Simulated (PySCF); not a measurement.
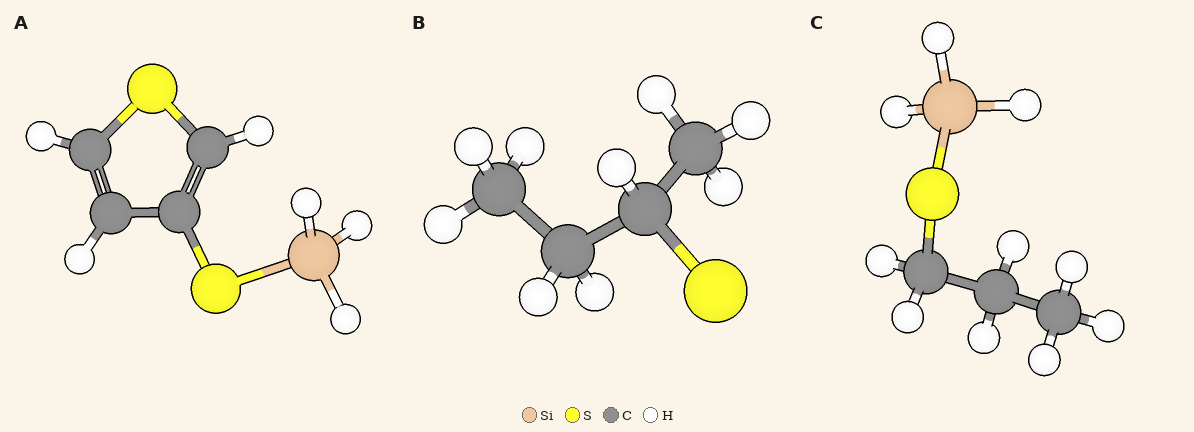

Figure made from data computed with PySCF.

```xyz
13
charge 0, multiplicity 1
Si    2.5524    0.0438    0.1070
S     0.9416   -0.8258   -1.0109
C    -0.4921   -0.1856   -0.1962
C    -1.7915   -0.5926   -0.6348
C    -2.7926   -0.0100    0.0912
S    -2.1768    1.0325    1.3061
C    -0.5525    0.6984    0.8551
H     2.5312    1.5357    0.0366
H     2.5057   -0.3686    1.5415
H     3.7739   -0.4912   -0.5557
H    -1.9595   -1.2895   -1.4567
H    -3.8672   -0.1417   -0.0274
H     0.2645    1.1783    1.3916
```

**Which panel shows the molecule in this file?**

A. The file holds C4H6S2Si, `[SiH3]Sc1ccsc1`.

Run times: 3 timed runs behind this (inputs of 13 to 15 atoms) needed 45 to 60 s of wall time each, on one thread (processor not recorded).
